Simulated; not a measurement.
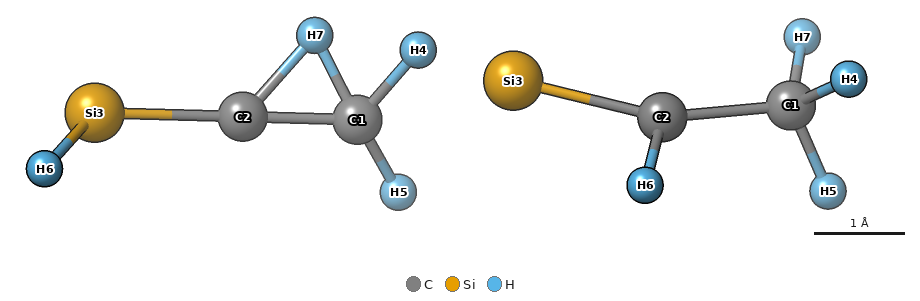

Two geometries of C2H4Si, drawn at one scale. One is the start of a relaxation, the other its converged end. A ball-and-stick model, seen at a tilt.

Computed with RKS PBE-D4/def2-SVP. Settings: force threshold 0.03 eV/Å; at most 250 steps.

Question: Which one is relaxed?

Answer: The right one is the relaxed one. After 17 geometry steps the energy has fallen by 100.2 kcal/mol. The largest force component goes from 5.6 to 0.012 eV/Å. H6 moves most after the best rigid fit: 1.64 Å. By element the largest moves are H 1.64 Å, Si 0.61 Å, C 0.53 Å. Among the contacts that change: C2–H6 2.752 → 1.140 Å, C2–H7 1.219 → 2.157 Å, Si3–H6 1.474 → 2.102 Å, C1–C2 1.304 → 1.494 Å. New bonds form, among them: C2–H6 (2.75 → 1.14 Å). Bonds break, among them: Si3–H6 (1.47 → 2.10 Å). Among the angles between lasting bonds that change: C2–C1–H7 61.0° → 111.1°, H5–C1–H7 154.3° → 107.3°, H4–C1–H7 67.2° → 107.5°.

Run time: the run behind this (7 atoms in its input) took 16 s of wall time on 2 threads of Arm Neoverse V1. The command was `dft run in.yaml --threads 2 --pin off --events-out ev --progress --plain --max-ram 4352MiB`. The host was shared, and the program was a development build.
